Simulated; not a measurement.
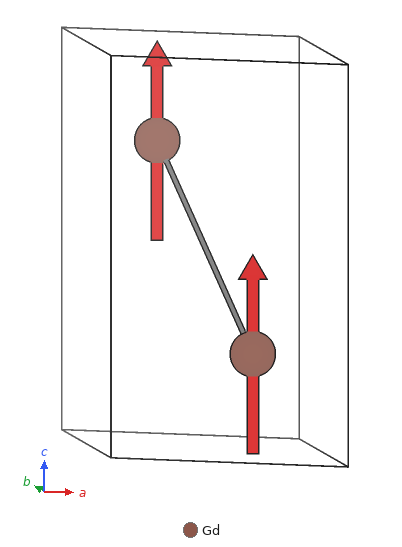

An orthographic ball-and-stick view of the structure, slightly off an axis. The parallelepiped is the simulation cell. Arrows are the site magnetic moments above 0.25 μB; longer means larger, and red and blue are up and down (without spin-orbit coupling the axis itself is arbitrary).

This is the state reached for Gd. All computed values are from DFT PBE+U, scalar-relativistic, plane waves, PAW. Settings: plane waves up to 420 eV, an 8×8×4 k-point mesh, Gaussian smearing of 0.05 eV, U_eff = 6.00 eV on Gd f, collinear spins.

What do the arrows say about the order?

Ferromagnetic (within this cell). Site moments: 2 Gd +7.5 μB. The net spin moment of the whole cell is 15.7 μB, including what lies between the atoms and on sites without an arrow.

The model was built from the standard structure of this element. The cell was then strained or its atoms displaced on purpose. A calculation with the program used it as input.

The PBE+U single point behind this (2 atoms in its input) took 3.8 s on 4 threads (processor not recorded). The program was a development build.
